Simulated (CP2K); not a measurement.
# 2-cyanofuran: bond lengths and angles

2-cyanofuran (C₅H₃NO), its geometry optimised with PBE in CP2K. Hydrogen atoms carry no label.

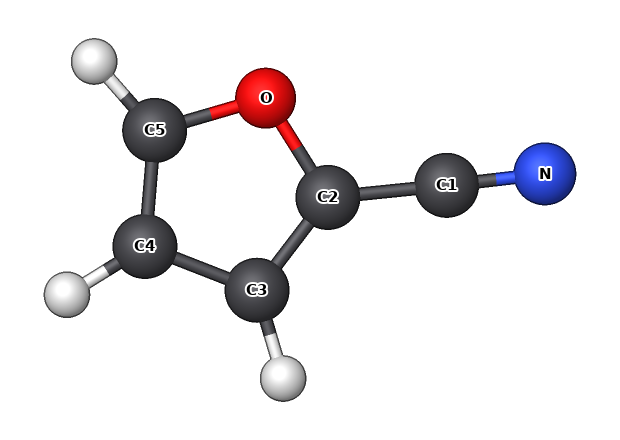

All atoms other than hydrogen lie in one plane, to within 0.02 Å. Among the bonds without hydrogen the shortest is an N–C bond with 1.168 Å, the longest a C–C bond with 1.425 Å.

| bond | length (Å) |
| --- | --- |
| N–C1 | 1.168 |
| C1–C2 | 1.409 |
| C2–C3 | 1.376 |
| C2–O | 1.382 |
| C3–C4 | 1.425 |
| C4–C5 | 1.369 |
| C5–O | 1.367 |

| angle | degrees |
| --- | --- |
| N–C1–C2 | 178.9 |
| C1–C2–C3 | 133.3 |
| C1–C2–O | 116.5 |
| C3–C2–O | 110.2 |
| C2–C3–C4 | 106.3 |
| C3–C4–C5 | 106.5 |
| C4–C5–O | 110.9 |
| C2–O–C5 | 106.2 |

Run time: 3.5 min on 2 threads of Arm Neoverse V2, shared host (CP2K, relaxation, PBE, C5H3NO, 10 atoms, basis TZV2P-MOLOPT).
